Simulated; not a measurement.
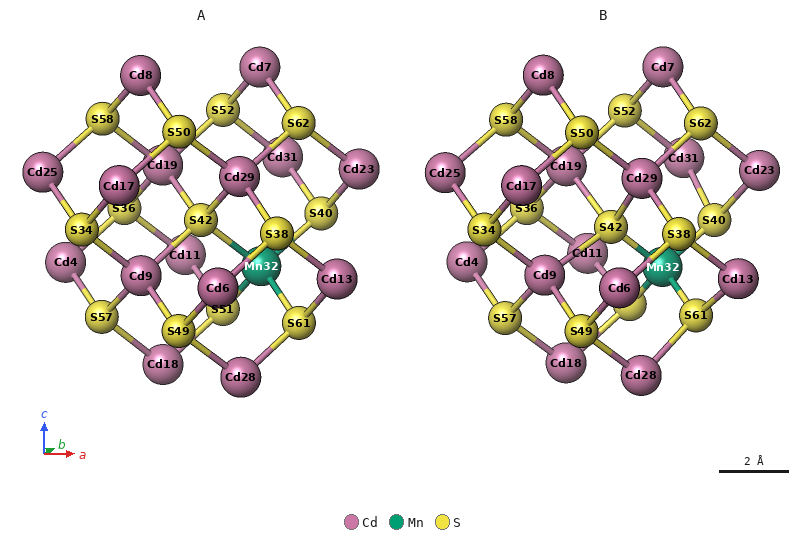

Two geometries of a defect cell of composition Cd₃₁MnS₃₂ (cell charge +1), drawn at one scale. One is the start of a relaxation, the other its converged end. The picture is a ball-and-stick view of the atoms within 5.8 Å of the atom that moves most (axes of the cell of the calculation (origin shifted)), seen slightly off an axis.

The calculation used DFT, PBEsol, PAW, plane waves. Set-up: plane-wave cutoff 420 eV; k-point mesh 1 × 1 × 1; mesh shifted by (0.25, 0.25, 0.25); no spin polarisation; atoms relaxed in a fixed cell; force threshold 0.03 eV/Å; at most 80 steps.

Question: Which geometry has the lower energy?

Answer: Structure B is the relaxed one. The atom that moves furthest is S42 (0.35 Å along [1 1 −1]). By element the largest moves are S 0.35 Å, Cd 0.08 Å, Mn 0.03 Å. The cell stays as it was. Some distances before and after: Mn32–S42 2.528 → 2.181 Å, Mn32–S61 2.510 → 2.181 Å, Mn32–S40 2.504 → 2.185 Å, Cd11–S51 2.490 → 2.613 Å. Among the angles between lasting bonds that change: S34–Cd9–S42 108.4° → 115.8°, Cd9–S42–Cd29 110.1° → 102.9°, S42–Cd29–S50 108.8° → 115.6°. After 4 geometry steps the energy has fallen by 2.031 eV per cell of the calculation. The largest force component goes from 1.5 to 0.013 eV/Å.

Limits of the set-up: an element that often carries a moment was run without spin polarisation; the cell is charged, on a uniform background, and energies carry no finite-size correction.

The PBEsol relaxation behind this (64 atoms in its input) took 5 s of wall time on one NVIDIA GB200 GPU, with 8 threads of Arm Neoverse V2. Command: `dft run in.yaml --threads 8 --pin off --max-ram 118750MiB --runs-dir r --events-out ev --progress --plain --backend cuda --devices 0, --max-vram 170GiB`. The host was shared, and the program was a development build.
